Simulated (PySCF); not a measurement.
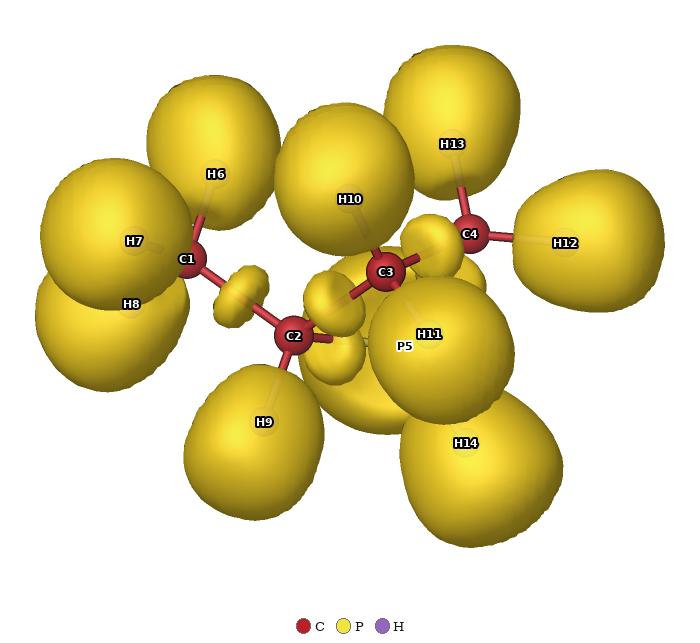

Figure. C₄H₉P. Isosurface of the electron localisation function at 0.85 (yellow), seen at a tilt. Core shells and regions of very low density are left out.

Geometry: GFN2-xTB.

Level of theory: PySCF 2.14.0, PBE0/def2-SVPD, SCF density, gas phase.

```xyz
14

C     1.6880   -0.3214    0.3648
C     0.4727   -0.3148   -0.5480
C    -0.4369    0.9111   -0.3488
C    -1.4509    0.2350    0.5816
P    -0.8937   -1.4800    0.0578
H     1.3888   -0.1924    1.4035
H     2.3660    0.4887    0.0986
H     2.2240   -1.2649    0.2790
H     0.7852   -0.4855   -1.5812
H     0.0672    1.7801    0.0775
H    -0.9020    1.2114   -1.2883
H    -2.5001    0.4694    0.4113
H    -1.2225    0.3998    1.6354
H    -1.5865   -1.4370   -1.1654
```

Q: Where are the electrons localised?

A: The ELF exceeds this value in three regions between bonded C–C atoms (shared pairs), two regions between bonded C–P atoms (shared pairs), nine regions around hydrogen nuclei and one lobe on P, pointing away from the bonds (lone pairs).

Values along some short contacts:
C–C (1.52 Å): the ELF peaks at about 0.95 between the atoms (localised, covalent bonding). C–P (1.88 Å): the ELF peaks at about 0.95 between the atoms (a shared electron pair).

The TDDFT PBE0/def2-SVPD run behind this (14 atoms in its input) needed 22 s of wall time on one thread of Arm Neoverse V2, with a peak memory of 0.72 GiB. The host was shared, so the time is rough.
